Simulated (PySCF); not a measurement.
# CH11NSi3 (SMILES NC([SiH3])([SiH3])[SiH3]): what the fields show

| atom | x (Å) | y (Å) | z (Å) |
| --- | --- | --- | --- |
| N | 0.0888 | -0.7921 | 1.4443 |
| C | -0.0153 | -0.0746 | 0.1513 |
| Si | 1.6510 | -0.1453 | -0.7859 |
| Si | -1.4220 | -0.9450 | -0.8040 |
| Si | -0.5217 | 1.7113 | 0.6012 |
| H | 0.8102 | -0.3796 | 2.0277 |
| H | 0.3390 | -1.7653 | 1.2986 |
| H | 1.5878 | 0.5605 | -2.0618 |
| H | 2.6887 | 0.4418 | 0.0715 |
| H | 2.0025 | -1.5556 | -0.9969 |
| H | -1.0206 | -2.3331 | -1.0709 |
| H | -2.6389 | -0.9624 | 0.0050 |
| H | -1.6552 | -0.2646 | -2.0792 |
| H | -0.7233 | 2.4967 | -0.6177 |
| H | 0.5572 | 2.3223 | 1.3902 |
| H | -1.7357 | 1.6939 | 1.4151 |

Geometry: GFN2-xTB.

Theory: CAM-B3LYP/def2-SVPD, SCF density, gas phase (PySCF 2.14.0).

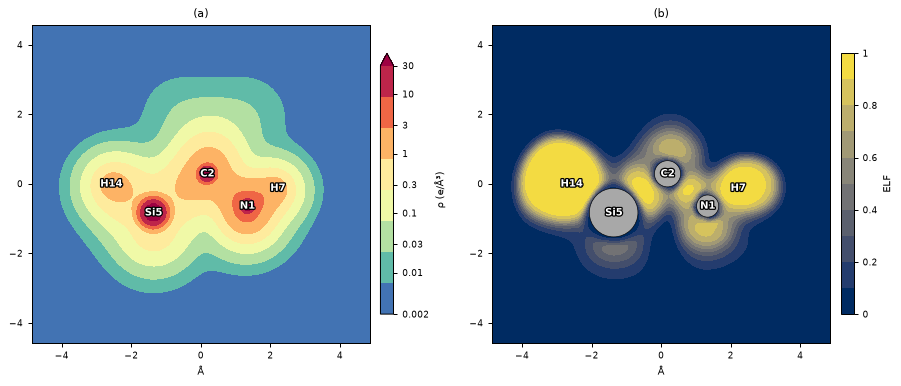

Figure 1. (a) electron density; (b) ELF on the plane of atoms C2, Si5 and H14. Grey discs cover the atomic cores in the ELF map.

Q: Read the bonding off the picture.

A:
- Atoms in the plane: N, C, Si and H.
- C–N (1.48 Å): ρ at the midpoint is about 1.8 e/Å³; the ELF peaks at about 0.90 between the atoms (a shared electron pair).
- C–Si (1.91 Å): the density is about 0.91 e/Å³ at the midpoint; the ELF peaks at about 0.95 between the atoms: a shared electron pair.
- N–H (1.02 Å): ρ is about 2.8 e/Å³ halfway; the ELF climbs to about 1 towards the hydrogen, as it does in any bond to H; a covalent bond by its length.
- Si–H (1.46 Å): the density is about 0.79 e/Å³ at the midpoint; the ELF climbs to about 1 towards the hydrogen.

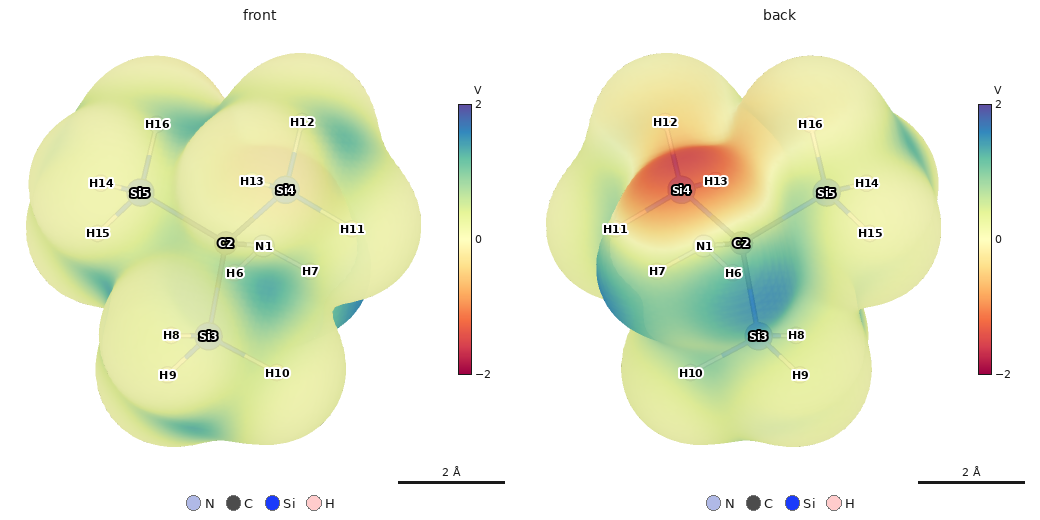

Figure 2. The electrostatic potential painted on the density surface at 0.002 e/bohr³, seen from the front and from behind; red is negative and blue positive.

Q: Where is the surface potential most negative and most positive?

A: The most negative region (about −1.4 V) lies over N1, the most positive (about +1.5 V) over H6 and H7. N1 is a likely acceptor of a hydrogen bond.

Timing: the TDDFT CAM-B3LYP/def2-SVPD run behind this (16 atoms in its input) needed 76 s of wall time on one thread of Arm Neoverse N1, with a peak memory of 0.93 GiB. The host was shared with other jobs, which can slow a run.
